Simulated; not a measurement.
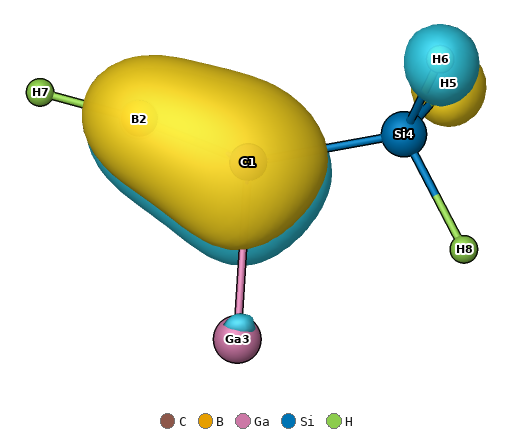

CH₄BGaSi. The HOMO−1 at ±0.15 Å⁻³ᐟ² (yellow and cyan are the two phases), seen across its widest extent.

Geometry: PBE0-D3(BJ)/def2-SVP.

The calculation used isolated molecule in a Gaussian basis; Kohn-Sham density functional theory, functional PBE0.

Input file:

```
crystal:
  periodic: [false, false, false]
  atoms:
    - {symbol: C, position_ang: [-1.112310, 0.902127, 1.489910]}
    - {symbol: B, position_ang: [-0.541548, 1.248319, 2.678676]}
    - {symbol: Ga, position_ang: [-0.809966, -1.117708, 1.193234]}
    - {symbol: Si, position_ang: [-2.044712, 1.422937, 0.004912]}
    - {symbol: H, position_ang: [-3.407468, 1.946768, 0.324403]}
    - {symbol: H, position_ang: [-1.311628, 2.428552, -0.822687]}
    - {symbol: H, position_ang: [-0.009084, 1.426698, 3.726791]}
    - {symbol: H, position_ang: [-2.234259, 0.195364, -0.856999]}
basis:
  gaussian:
    orbitals: def2-TZVPD
magnetization:
  spin_polarized: false
  initial_magnetization: 0
hamiltonian:
  xc: {name: PBE0}
output: {forces: true, orbitals: {seedname: orbitals}}
```

Launched as:

```sh
dft run input.yaml --threads 2 --pin off --max-ram 4350MiB --events-out events.jsonl --progress --plain --runs-dir runs
```

Where does this orbital lie, and at what energy?

Answer. It lies mainly on C1 (about 45 %), B2 (about 30 %), Ga3 (about 10 %) and Si4 (about 10 %); π-bonding across C1–B2. Its energy is −7.03 eV.

The run behind this (8 atoms in its input) took 2.5 s of wall time on 2 threads of AMD EPYC 9R45 (Zen 5). The host was shared, and the program was a development build.
